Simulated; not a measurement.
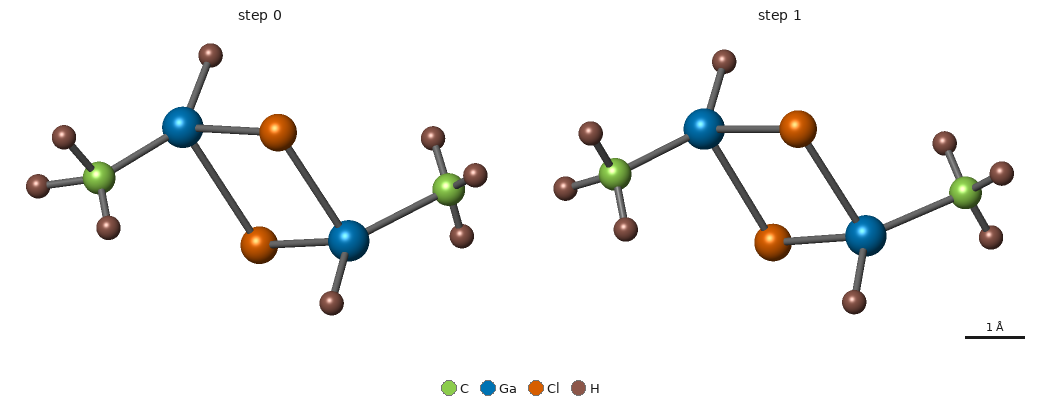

The structure of C2H8Cl2Ga2 before (left) and after (right) a relaxation, at one scale.

A ball-and-stick model, seen at a tilt.

Method: RKS PBE0/x2c-TZVPPall.

Input
```yaml
crystal:
  periodic: [false, false, false]
  atoms:
    - {symbol: C, position_ang: [-0.816581, 1.596683, 2.344447]}
    - {symbol: Ga, position_ang: [0.585005, 1.055051, 1.335580]}
    - {symbol: Cl, position_ang: [0.438496, -1.162546, 1.069538]}
    - {symbol: Ga, position_ang: [-0.537624, -1.042867, -1.206635]}
    - {symbol: C, position_ang: [1.002786, -1.658693, -2.494235]}
    - {symbol: Cl, position_ang: [-0.476382, 1.198526, -1.144679]}
    - {symbol: H, position_ang: [-1.034607, 2.743063, 2.657415]}
    - {symbol: H, position_ang: [-1.751711, 1.098294, 2.227984]}
    - {symbol: H, position_ang: [-0.615951, 1.375056, 3.522856]}
    - {symbol: H, position_ang: [2.153247, 1.352971, 0.969768]}
    - {symbol: H, position_ang: [-1.964555, -1.596879, -0.800546]}
    - {symbol: H, position_ang: [1.076779, -2.578477, -2.229268]}
    - {symbol: H, position_ang: [1.938670, -1.066968, -2.311722]}
    - {symbol: H, position_ang: [0.502299, -1.402874, -3.274235]}
basis:
  gaussian: {orbitals: x2c-TZVPPall}
hamiltonian: {xc: {name: PBE0}, pseudopotentials: {relativity: scalar}}
relax: {f_tol: 0.0001, max_steps: 2}
output: {forces: true}
```

Launched with:
```bash
dft run in.yaml --threads 4 --pin off --events-out ev --progress --plain --max-ram 11315MiB
```

### Summarise the run.

The relaxation stopped without meeting its thresholds, so the last structure isn't shown to be converged. The input was poor on purpose: steps. H13 moves most after the best rigid fit: 0.19 Å. Largest moves by element: H 0.19 Å, Cl 0.12 Å, C 0.10 Å, Ga 0.10 Å. Near-neighbour distances that change, for instance: Ga2–Cl6 2.702 → 2.571 Å, C5–H14 0.961 → 1.079 Å, C5–H12 0.960 → 1.063 Å, Ga2–H10 1.638 → 1.544 Å. Bond angles that change, for instance: H7–C1–H9 87.2° → 108.0°, Ga4–C5–H14 92.2° → 107.5°, Ga4–C5–H12 99.7° → 109.4°. The energy falls by 42.4 kcal/mol in 1 geometry step. Largest force component: 6.2 eV/Å at the start, 2.4 eV/Å at the end.

Cost: the run behind this (14 atoms in its input) lasted 34 s of wall time on 4 threads of Intel Xeon Platinum 8259CL. The host was shared with other jobs. The program was a development build.
